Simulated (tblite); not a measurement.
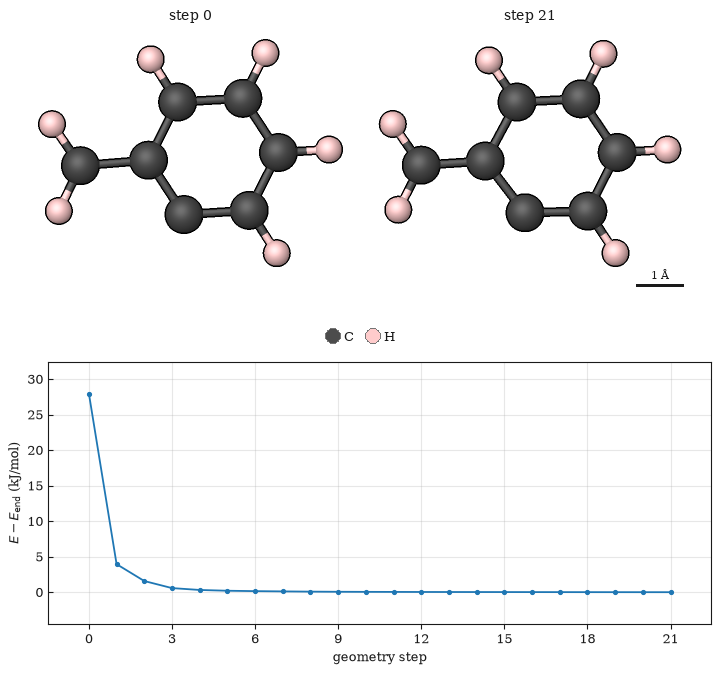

First and last geometry of a relaxation of C$_{7}$H$_{6}$ (multiplicity 3), with the history of the run. A ball-and-stick model, seen face on.

The calculation used GFN2-xTB geometry optimisation, gas phase (tblite). 

Read the history and describe the run.

Answer. It converged. A C atom moves most after the best rigid fit: 0.059 Å. Largest moves by element: C 0.059 Å, H 0.039 Å. Some distances before and after: C–C 1.466 → 1.376 Å, C–C 1.403 → 1.349 Å, C–C 1.394 → 1.435 Å, C–C 1.403 → 1.371 Å. Among the angles between lasting bonds that change: C–C–C 119.6° → 126.2°, C–C–C 120.1° → 114.0°, C–C–C 118.6° → 124.0°. Over 21 geometry steps the energy falls by 28.0 kJ/mol. The run took 0.1 s on 1 thread of Arm Neoverse V1, with other jobs on the host.

```tsv
step	E − E(0), kJ/mol
0	0.00
1	-24.02
2	-26.39
3	-27.39
4	-27.65
5	-27.76
6	-27.81
7	-27.85
8	-27.89
9	-27.91
10	-27.92
11	-27.92
12	-27.93
13	-27.94
14	-27.94
15	-27.95
16	-27.95
17	-27.95
18	-27.96
19	-27.96
20	-27.96
21	-27.96
```
